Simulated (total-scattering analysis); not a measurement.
# Ripples in G(r) from a short Q range: amorphous Cu₇₁Ta₂₉

600 atoms of amorphous Cu₇₁Ta₂₉ at 300 K were simulated by classical molecular dynamics, EAM Cu-Ta potential (Zhou, Johnson and Wadley, Phys. Rev. B 69, 144113 (2004)). The density is 11.70 g/cm³. All curves are averages over 8.0 ps. How it was made: 600 atoms placed at random at 10.7 g/cm³, melted at 4440 K for 8 ps, cooled at 50 K/ps. So fast a quench leaves no time for crystals.

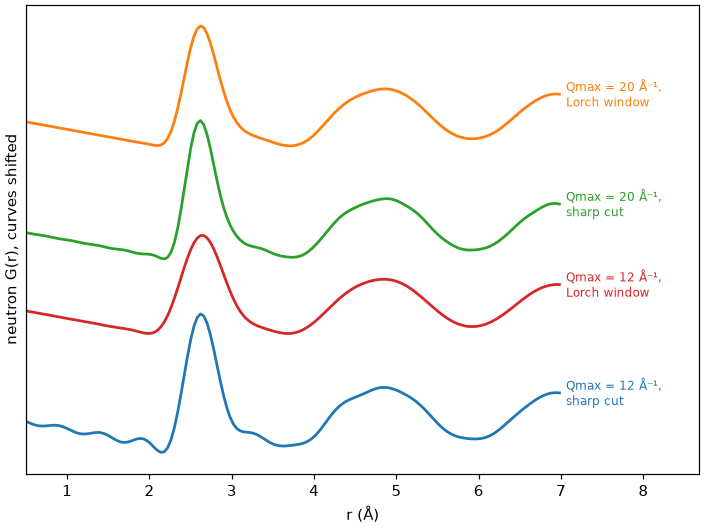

G(r) is the sine transform of Q(S(Q) − 1), and S(Q) is only known up to some Qmax. A sharp cut leaves ripples where there are no pairs, well below the first peak at 2.62 Å. A Lorch window, which fades S(Q) − 1 out towards Qmax, takes most of them away and widens the peaks in return.

The run (LAMMPS, dynamics of 65988 steps in all, Ta22Cu53, 600 atoms) took 79 s on 1 thread of Arm Neoverse V1, shared host.
